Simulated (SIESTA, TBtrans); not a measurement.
# 6 layers of LiF(001) between Fe(100) leads (relaxed at zero bias, lead layers held): electron transport, part 3 of 5

Which level of theory is enough for the transmission of 6 layers of LiF(001) between Fe(100) leads (relaxed at zero bias, lead layers held)? The current runs along the third cell vector; the first and last atoms are layers of the leads.

SIESTA 5.4.2 and TBtrans 5.4.2; PBE, numerical atomic orbitals (DZP), PseudoDojo norm-conserving files converted to PSML; other levels are named step by step (the session's first sound run).

So far. Step 2 (Relaxation with the leads held): The path lists 5 of the run's 6 geometries; the energy of the last one is missing from the table. From the first geometry to the last the energy changes by -0.0738 eV. Step 3 (The electrode): SIESTA lists orbital radii in bohr. The longest on the lead's atoms, 6.58 bohr, is 3.48 Å, so two such orbitals overlap up to 6.96 Å; the nearest atoms of layers two apart are 10.11 Å apart.

**4. Self-consistent junction, 0 V, case PBE, DZP, periodic**

This step: PBE, numerical atomic orbitals (DZP), PseudoDojo norm-conserving files converted to PSML; periodic run of the junction (SIESTA 5.4.2).

System of this step: 6 layers of LiF(001) between Fe(100) leads as built, then relaxed. The cell holds 28 atoms: 16 Fe, 6 F and 6 Li. Cell: a = 2.830 Å, b = 2.830 Å, c = 35.775 Å, α = 90.0°, β = 90.0°, γ = 90.0°. Regions: left electrode layer, 6 atoms (6 Fe); scattering region, 16 atoms (4 Fe, 6 F and 6 Li); right electrode layer, 6 atoms (6 Fe). The structure's axis is c.

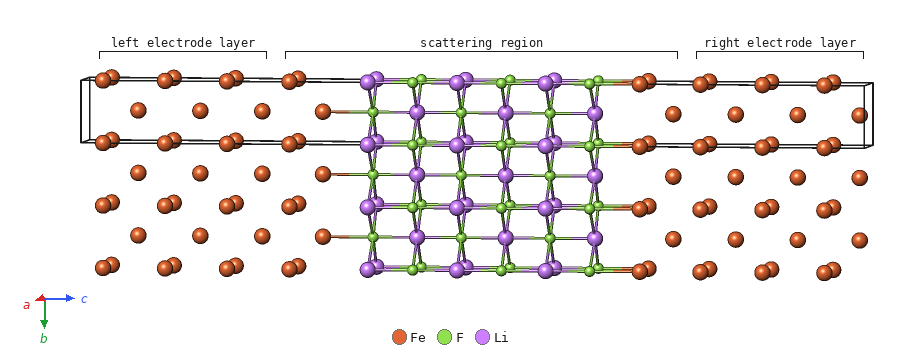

The cell of this step (iron orange, fluorine green, lithium purple). 1×3×1 cells are drawn. Some periodic images of atoms are drawn too.

The junction runs as a periodic cell, and its Hamiltonian is saved for the transmission.

Input file DEV.fdf:

```
SystemLabel DEV
NumberOfAtoms 28
NumberOfSpecies 3
%block ChemicalSpeciesLabel
  1 26 Fe
  2 9 F
  3 3 Li
%endblock ChemicalSpeciesLabel
LatticeConstant 1.0 Ang
%block LatticeVectors
  2.830000 0.000000 0.000000
  0.000000 2.830000 0.000000
  0.000000 0.000000 35.775000
%endblock LatticeVectors
AtomicCoordinatesFormat Ang
%block AtomicCoordinatesAndAtomicSpecies
  0.000000 0.000000 0.707500 1
  1.415000 1.415000 2.122500 1
  0.000000 0.000000 3.537500 1
  1.415000 1.415000 4.952500 1
  0.000000 0.000000 6.367500 1
  1.415000 1.415000 7.782500 1
  -0.000000 0.000000 9.219742 1
  1.415000 1.415000 10.552240 1
  1.415000 1.415000 12.845260 2
  0.000000 0.000000 12.795485 3
  -0.000000 -0.000000 14.846785 2
  1.415000 1.415000 14.855602 3
  1.415000 1.415000 16.873851 2
  0.000000 0.000000 16.872423 3
  0.000000 -0.000000 18.901225 2
  1.415000 1.415000 18.902535 3
  1.415000 1.415000 20.928252 2
  0.000000 0.000000 20.919327 3
  0.000000 0.000000 22.929803 2
  1.415000 1.415000 22.979492 3
  0.000000 0.000000 25.222789 1
  1.415000 1.415000 26.555038 1
  0.000000 0.000000 27.992500 1
  1.415000 1.415000 29.407500 1
  0.000000 0.000000 30.822500 1
  1.415000 1.415000 32.237500 1
  0.000000 0.000000 33.652500 1
  1.415000 1.415000 35.067500 1
%endblock AtomicCoordinatesAndAtomicSpecies
%block DM.InitSpin
  1 2.50
  2 2.50
  3 2.50
  4 2.50
  5 2.50
  6 2.50
  7 2.50
  8 2.50
  21 2.50
  22 2.50
  23 2.50
  24 2.50
  25 2.50
  26 2.50
  27 2.50
  28 2.50
%endblock DM.InitSpin
XC.Functional GGA
XC.Authors PBE
PAO.BasisSize DZP
PAO.EnergyShift 0.01 Ry
PAO.SplitNorm 0.15
Mesh.Cutoff 300 Ry
ElectronicTemperature 300 K
Spin polarized
MaxSCFIterations 200
SCF.MustConverge true
SCF.DM.Tolerance 0.0001
SCF.H.Tolerance 0.001 eV
SCF.Mixer.Method Pulay
SCF.Mixer.Weight 0.05
SCF.Mixer.History 10
WriteMullikenPop 1
PAO.Polarization.NonPerturbative true
%block kgrid.MonkhorstPack
  10 0 0 0.0
  0 10 0 0.0
  0 0 2 0.0
%endblock kgrid.MonkhorstPack
%block TS.Elecs
  Left
  Right
%endblock TS.Elecs
%block TS.Elec.Left
  HS ELEC.TSHS
  DM-init bulk
  chemical-potential Left
  semi-inf-direction -A3
  electrode-position 1
  bulk true
  Eta 0.0001 eV
  Out-of-core false
  tbt.Out-of-core false
%endblock TS.Elec.Left
%block TS.Elec.Right
  HS ELEC.TSHS
  DM-init bulk
  chemical-potential Right
  semi-inf-direction +A3
  electrode-position end -1
  bulk true
  Eta 0.0001 eV
  Out-of-core false
  tbt.Out-of-core false
%endblock TS.Elec.Right
%block TS.ChemPots
  Left
  Right
%endblock TS.ChemPots
%block TS.ChemPot.Left
  mu V/2
  contour.eq
    begin
      C-Left
      T-Left
    end
%endblock TS.ChemPot.Left
%block TS.Contour.C-Left
  part circle
  from -110.0 eV + V/2 to -10 kT + V/2
  points 40
  method g-legendre
%endblock TS.Contour.C-Left
%block TS.Contour.T-Left
  part tail
  from prev to inf
  points 10
  method g-fermi
%endblock TS.Contour.T-Left
%block TS.ChemPot.Right
  mu -V/2
  contour.eq
    begin
      C-Right
      T-Right
    end
%endblock TS.ChemPot.Right
%block TS.Contour.C-Right
  part circle
  from -110.0 eV - V/2 to -10 kT - V/2
  points 40
  method g-legendre
%endblock TS.Contour.C-Right
%block TS.Contour.T-Right
  part tail
  from prev to inf
  points 10
  method g-fermi
%endblock TS.Contour.T-Right
TS.Elecs.Neglect.Principal true
TS.Contours.Eq.Pole 2.5 eV
%block TS.Contours.nEq
  neq
%endblock TS.Contours.nEq
%block TS.Contour.nEq.neq
  part line
  from -|V|/2 - 5 kT to |V|/2 + 5 kT
  delta 0.02 eV
  method mid-rule
%endblock TS.Contour.nEq.neq
Diag.ParallelOverK true
SaveElectrostaticPotential true
DM.UseSaveDM true
SolutionMethod diagon
TS.HS.Save true
```

The run is started by

```console
$ OMP_NUM_THREADS=1 mpirun -n 4 siesta DEV.fdf > periodic.scf0.out
```

Output:

```text
[set-up: chosen lines alone; mixer, timer, moment and ruler lines and repeats of a warning are left out throughout]
                           *  WELCOME TO SIESTA  *
reinit: Reading from file DEV.fdf
reinit: System Label: DEV
Semicore shell(s) with  8 electrons included in the valence for Fe
Semicore shell(s) with  2 electrons included in the valence for Li
# WARNING: This information might be incomplete!
siesta: System type = bulk
initatomlists: Number of atoms, orbitals, and projectors:     28   418   414
redata: Spin configuration                          = collinear
redata: Mesh Cutoff                                 =   300.0000 Ry
redata: Max. number of SCF Iter                     =      200
Total number of electrons:   316.000000
siesta: k-grid: Number of k-points = 116
Attempting to read DM from file... Failed...
InitMesh: MESH = 30 x 30 x 384 = 345600
InitMesh: Mesh cutoff (required, used) =   300.000   310.579 Ry
[...]
iscf     Eharris(eV)        E_KS(eV)     FreeEng(eV)     dDmax    Ef(eV) dHmax(eV)
   scf:    1   -59116.091217   -59576.315418   -59576.365035  0.501752 -2.378908106.372883
   scf:    2   -18715.476713   -46676.221601   -46676.252853  0.952256 -4.603299**********
   scf:    3   -37849.789139   -56543.826183   -56543.875389  0.957405 -3.179346586.433018
   scf:    4   -59891.852861   -59365.061361   -59365.105475  0.669645 -3.699989139.364390
   scf:    5   -59800.403403   -59746.431565   -59746.479500  0.401081 -4.249394 16.536046
   scf:    6   -59750.569372   -59752.299959   -59752.348562  0.082099 -4.556257 25.951936
   scf:    7   -59748.097541   -59755.814385   -59755.863509  0.055031 -4.579878 17.646227
   scf:    8   -59767.708057   -59765.191578   -59765.235639  0.077155 -5.140872 11.453099
   scf:    9   -59763.739426   -59767.297389   -59767.341181  0.087764 -5.444977 13.036801
   scf:   10   -59771.994770   -59771.487935   -59771.535232  0.057645 -5.667286  3.273971
   scf:   11   -59766.438823   -59770.178303   -59770.218837  0.066967 -5.593735 12.628885
   scf:   12   -59769.877491   -59770.039993   -59770.079182  0.008036 -5.520182 12.661699
   scf:   13   -59772.682524   -59772.028966   -59772.073036  0.037553 -5.457218  2.735790
   scf:   14   -59772.151512   -59772.115726   -59772.160413  0.007077 -5.451183  0.888047
   scf:   15   -59772.145186   -59772.133186   -59772.177914  0.002156 -5.449084  0.484661
   scf:   16   -59772.163652   -59772.153944   -59772.197642  0.005887 -5.440321  1.189203
   scf:   17   -59772.151711   -59772.155166   -59772.198958  0.001779 -5.444836  0.759394
   scf:   18   -59772.296050   -59772.225377   -59772.267698  0.014805 -5.416968  0.375803
   scf:   19   -59772.232399   -59772.229944   -59772.272001  0.001950 -5.414891  0.393825
   scf:   20   -59772.233809   -59772.232403   -59772.274201  0.001925 -5.413710  0.706415
   scf:   21   -59772.256138   -59772.243938   -59772.285140  0.005958 -5.409424  0.813271
   scf:   22   -59772.259284   -59772.252684   -59772.293745  0.001926 -5.407072  0.364431
   scf:   23   -59772.258828   -59772.255986   -59772.296893  0.001354 -5.405555  0.169153
   scf:   24   -59772.260045   -59772.258749   -59772.299239  0.002555 -5.405298  0.233676
   scf:   25   -59772.260393   -59772.259758   -59772.300097  0.000776 -5.405384  0.076452
   scf:   26   -59772.260161   -59772.260040   -59772.300262  0.000513 -5.406229  0.069393
   scf:   27   -59772.260411   -59772.260226   -59772.300383  0.000242 -5.405748  0.056619
   scf:   28   -59772.260435   -59772.260350   -59772.300447  0.000638 -5.405731  0.101329
   scf:   29   -59772.261420   -59772.260899   -59772.300808  0.000803 -5.404084  0.030422
   scf:   30   -59772.261122   -59772.261011   -59772.300861  0.000192 -5.403750  0.028524
   scf:   31   -59772.261287   -59772.261148   -59772.300926  0.000295 -5.403282  0.032559
   scf:   32   -59772.261382   -59772.261265   -59772.300976  0.000215 -5.402839  0.022008
   scf:   33   -59772.261334   -59772.261300   -59772.300991  0.000095 -5.402751  0.020874
   scf:   34   -59772.261828   -59772.261556   -59772.301087  0.000803 -5.402435  0.007065
   scf:   35   -59772.261501   -59772.261529   -59772.301080  0.000073 -5.402534  0.009526
   scf:   36   -59772.261654   -59772.261591   -59772.301098  0.000207 -5.402475  0.004810
   scf:   37   -59772.261688   -59772.261639   -59772.301111  0.000227 -5.402481  0.004618
   scf:   38   -59772.261728   -59772.261683   -59772.301122  0.000237 -5.402518  0.003999
   scf:   39   -59772.261712   -59772.261697   -59772.301127  0.000140 -5.402575  0.003561
   scf:   40   -59772.261759   -59772.261728   -59772.301133  0.000189 -5.402597  0.003845
   scf:   41   -59772.261786   -59772.261756   -59772.301139  0.000245 -5.402612  0.002107
   scf:   42   -59772.261788   -59772.261772   -59772.301141  0.000072 -5.402573  0.002019
   scf:   43   -59772.261847   -59772.261809   -59772.301144  0.000252 -5.402465  0.001406
   scf:   44   -59772.261842   -59772.261825   -59772.301145  0.000098 -5.402406  0.001418
   scf:   45   -59772.261822   -59772.261824   -59772.301146  0.000022 -5.402432  0.000816
SCF Convergence by DM+H criterion
max |DM_out - DM_in|         :     0.0000216374
max |H_out - H_in|      (eV) :     0.0008155752
SCF cycle converged after 45 iterations
[...]
siesta: E_KS(eV) =           -59772.2618
[...]
Max    0.246812    constrained
[...]
siesta: Final energy (eV):
siesta:  Band Struct. =  -10949.771198
siesta:       Kinetic =   28629.073724
siesta:       Hartree =  115068.781538
siesta:         Edftu =       0.000000
siesta:       Eso     =       0.000000
siesta:    Ext. field =       0.000000
siesta:         Exch. =   -8454.867758
siesta:         Corr. =    -484.754707
siesta:     Bulk bias =       0.000000
siesta:   Exch.-corr. =   -8939.622465
siesta:  Ion-electron = -260554.244747
siesta:       Ion-ion =   66023.750126
siesta:       Ekinion =       0.000000
siesta: D3 dispersion =       0.000000
siesta:         Total =  -59772.261824
siesta:         Fermi =      -5.402432
siesta: Atomic forces (eV/Ang):
siesta:      1    0.000000   -0.000000   -0.052594
siesta:      2    0.000000    0.000000    0.003548
siesta:      3   -0.000000    0.000000   -0.041812
siesta:      4   -0.000000    0.000000   -0.015815
siesta:      5   -0.000000    0.000000   -0.198013
siesta:      6   -0.000000   -0.000000   -0.246812
siesta:      7    0.000000   -0.000000    0.080775
siesta:      8   -0.000000   -0.000000    0.055655
siesta:      9   -0.000000   -0.000000   -0.010254
siesta:     10    0.000000   -0.000000   -0.011195
siesta:     11   -0.000000   -0.000000    0.023732
siesta:     12    0.000000    0.000000    0.018641
siesta:     13   -0.000000    0.000000    0.010434
siesta:     14    0.000000   -0.000000    0.004324
siesta:     15   -0.000000    0.000000   -0.010836
siesta:     16    0.000000    0.000000   -0.004034
siesta:     17   -0.000000   -0.000000   -0.023368
siesta:     18   -0.000000    0.000000   -0.018437
siesta:     19    0.000000   -0.000000    0.010038
siesta:     20    0.000000   -0.000000    0.011214
siesta:     21    0.000000    0.000000   -0.057368
siesta:     22    0.000000   -0.000000   -0.079018
siesta:     23    0.000000    0.000000    0.246183
siesta:     24    0.000000    0.000000    0.197857
siesta:     25    0.000000   -0.000000    0.016191
siesta:     26    0.000000   -0.000000    0.041811
siesta:     27    0.000000   -0.000000   -0.003560
siesta:     28    0.000000   -0.000000    0.052608
siesta: ----------------------------------------
siesta:    Tot    0.000000   -0.000000   -0.000106
[...]
WARNING: BASIS_ENTHALPY and BASIS_HARRIS_ENTHALPY files are deprecated. They will be removed in future releases.
[...]
Mulliken Atomic Populations:
Atom #   charge [q] valence [e]      Sz [e]  Species
     1     0.000030   15.999970    2.203079  Fe
     2    -0.000395   16.000395    2.218152  Fe
     3    -0.002445   16.002445    2.228668  Fe
     4     0.000434   15.999566    2.254437  Fe
     5    -0.005007   16.005007    2.290691  Fe
     6     0.027503   15.972497    2.447673  Fe
     7    -0.194331   16.194331    2.340860  Fe
     8     0.336538   15.663462    3.064452  Fe
     9    -0.339477    7.339477    0.023742  F
    10     0.161950    2.838050   -0.046963  Li
    11    -0.396606    7.396606    0.000379  F
    12     0.417428    2.582572    0.005542  Li
    13    -0.399213    7.399213    0.000002  F
    14     0.393573    2.606427    0.001009  Li
    15    -0.399215    7.399215    0.000002  F
    16     0.393571    2.606429    0.001009  Li
    17    -0.396605    7.396605    0.000379  F
    18     0.417425    2.582575    0.005542  Li
    19    -0.339468    7.339468    0.023746  F
    20     0.162033    2.837967   -0.046958  Li
    21     0.336499   15.663501    3.064375  Fe
    22    -0.194403   16.194403    2.340793  Fe
    23     0.027588   15.972412    2.447965  Fe
    24    -0.005028   16.005028    2.290740  Fe
    25     0.000439   15.999561    2.254467  Fe
    26    -0.002448   16.002448    2.228660  Fe
    27    -0.000399   16.000399    2.218155  Fe
    28     0.000028   15.999972    2.203078  Fe
-------------------------------------------
 Total    -0.000000               38.063674
[...]
Job completed
Job completed
```

The job ended after 13 min (4 MPI ranks of Arm Neoverse V2, shared host; peak memory 1.3 GiB).

Numbers from this step:

```yaml
free_energy: -59772.3011 eV
fermi_energy: -5.402 eV
orbitals: 418
```

Mulliken moment by element, in μB:

| element | atoms | mean | spread (r.m.s.) | least | largest |
| --- | --- | --- | --- | --- | --- |
| Fe | 16 | 2.38 | 0.27 | 2.20 | 3.06 |
| F | 6 | 0.01 | 0.01 | 0.00 | 0.02 |
| Li | 6 | -0.01 | 0.02 | -0.05 | 0.01 |

The atoms farthest from the mean of their element:

```csv
atom,"x, y, z (Å)",Mulliken moment (μB)
Fe8,"1.42, 1.42, 10.55",3.06
Fe21,"0.00, 0.00, 25.22",3.06
Fe28,"1.42, 1.42, 35.07",2.20
Fe1,"0.00, 0.00, 0.71",2.20
Fe2,"1.42, 1.42, 2.12",2.22
Fe27,"0.00, 0.00, 33.65",2.22
Fe26,"1.42, 1.42, 32.24",2.23
Fe3,"0.00, 0.00, 3.54",2.23
```

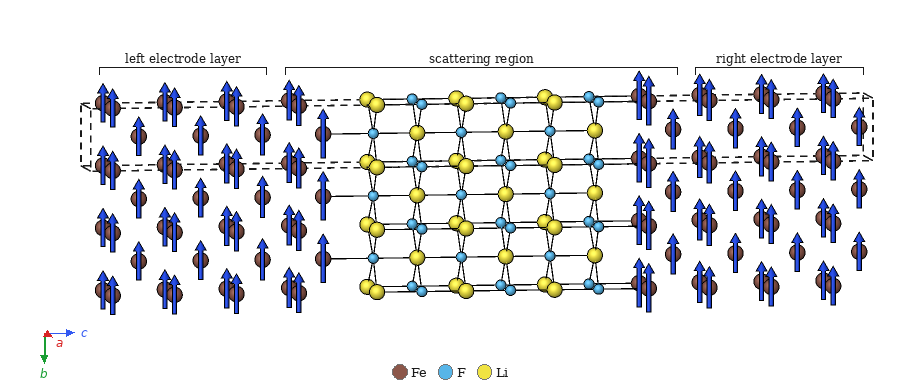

Mulliken moment as arrows, the longest 3.06 μB. Up and down stand for the sign. Arrows give size and sign along the axis of quantisation, drawn up and down the page. 1×3×1 cells are drawn. Some periodic images of atoms are drawn too.

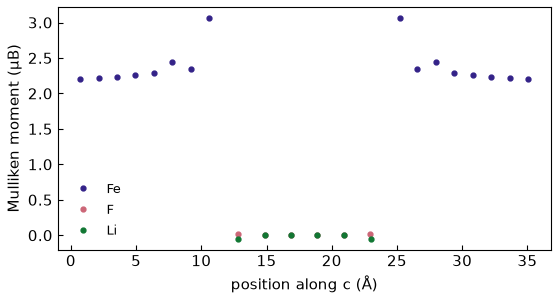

Mulliken moment along the cell.

The potential energy less E_F, planar mean oscillates, so the rows of the table below give means over windows of 2.5 Å about each position, cut where the curve ends. Its first 14 maxima inside the range that stand out by 2 % of the span (Å: eV): 1.4: -5.92, 2.9: -6.06, 4.3: -5.97, 5.7: -5.92, 7.1: -5.94, 8.5: -5.75, 9.9: -7.53, 11.8: 0.265, 13.9: 0.380, 15.8: 0.305, 17.9: 0.337, 19.9: 0.306, 22.0: 0.369, 23.9: 0.265. Its first 14 minima: 0.7: -22.5, 2.1: -22.6, 3.5: -22.6, 4.9: -22.6, 6.3: -22.5, 7.7: -22.4, 9.2: -23.0, 10.5: -23.0, 12.9: -13.8, 14.8: -13.6, 16.9: -13.7, 18.8: -13.2, 21.0: -13.6, 22.9: -13.8.

Electrostatic, planar mean. Table of potential energy less E_F, planar mean by z; means over each step:

| z (Å) | potential energy less E_F, planar mean (eV) |
| --- | --- |
| 0.0 | -14.3 |
| 2.5 | -13.5 |
| 5.0 | -12.4 |
| 7.5 | -13.1 |
| 10.0 | -14.5 |
| 12.5 | -4.12 |
| 15.0 | -3.90 |
| 17.5 | -5.03 |
| 20.0 | -6.09 |
| 22.5 | -4.42 |
| 25.0 | -9.12 |
| 27.5 | -13.9 |
| 30.0 | -14.1 |
| 32.5 | -13.0 |
| 35.0 | -13.3 |

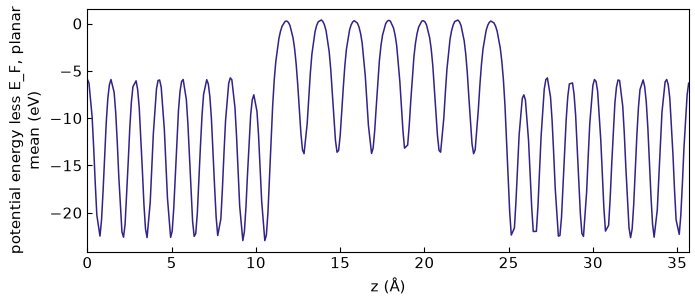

Potential energy less E_F, planar mean against z.

This run is periodic; the leads' self-energies come in only at the next step.

[end of part 3 of 5]

[Logs are printed without paths, hosts, clocks, repeated set-up lines and the standing remarks that a program may print on its own settings, such as how far it seeks lower states.]

[Hosts, paths, dates, database ids (printed as entryN), source tags and the programs' standing remarks are cut or masked in the printed files.]

[The hand estimate by Mott's formula is printed only where it lies within 25 % of the full integral.]
